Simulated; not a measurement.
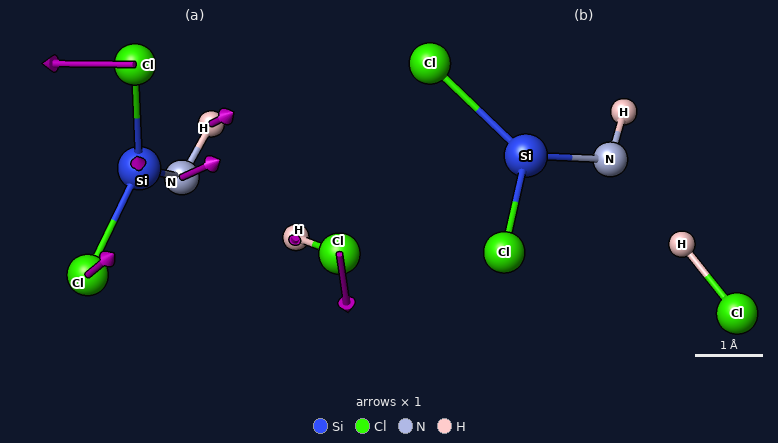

The structure of SiNH₂Cl₃ (started from a transition state, displaced along its imaginary mode) before (left) and after (right) a relaxation, at one scale. The purple arrows give the displacements, at their true length.

The picture is a ball-and-stick view, seen from a free direction.

Method: RKS PBE0-D4/def2-TZVP. Set-up: force threshold 0.005 eV/Å; at most 200 steps.

Summarise the run.

The atom that moves furthest after the best rigid fit is a Cl atom (1.70 Å). Largest moves by element: Cl 1.70 Å, N 0.97 Å, H 0.63 Å, Si 0.31 Å. Some distances before and after: Cl–H 1.161 → 1.341 Å, N–Si 1.562 → 1.585 Å, H–N 1.027 → 1.010 Å, Cl–Si 2.005 → 1.991 Å. After 23 accepted moves (27 points after the start) the energy has fallen by 51.8 kJ/mol. The largest force component goes from 4.3 to 0.0021 eV/Å. The line search rejected the trial steps at points 5, 15, 16, 26 of the run, counted from 0. The forces were under the threshold at step 21 (counted from 0), but the run went on from there.

Time and hardware: the PBE0-D4/def2-TZVP run behind this (7 atoms in its input) took 1.7 min on 4 threads of Arm Neoverse V2. Command: `dft run in.yaml --threads 4 --pin off --events-out ev --progress --plain --max-ram 9574MiB`. The host was shared, so the time is rough. The program was a development build.
